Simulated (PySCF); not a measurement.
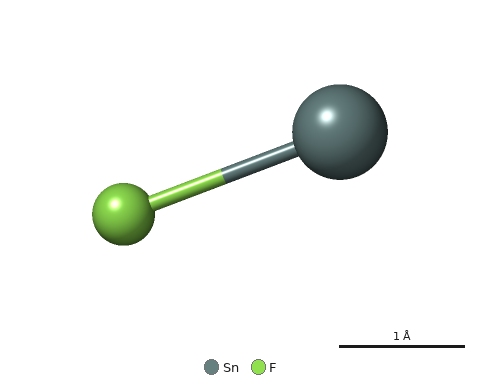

A diatomic species, drawn at its MP2/3-21G bond length. State: charge +1, singlet. Program: PySCF 2.14.0; non-relativistic.

Give the equilibrium distance, the harmonic wavenumber and the dissociation energy to ground-configuration atoms with CCSD(T)/3-21G; HF/3-21G; MN15/3-21G; MP2/3-21G.

The species is SnF⁺.

```
        level  r_e (Å)  ω_e (cm⁻¹)  D_e (eV)
CCSD(T)/3-21G    1.889         726      4.31
     HF/3-21G    1.861         786      2.72
   MN15/3-21G    1.873         744      4.89
    MP2/3-21G    1.882         747      4.42
```

The run warned: large T1 diagnostic.
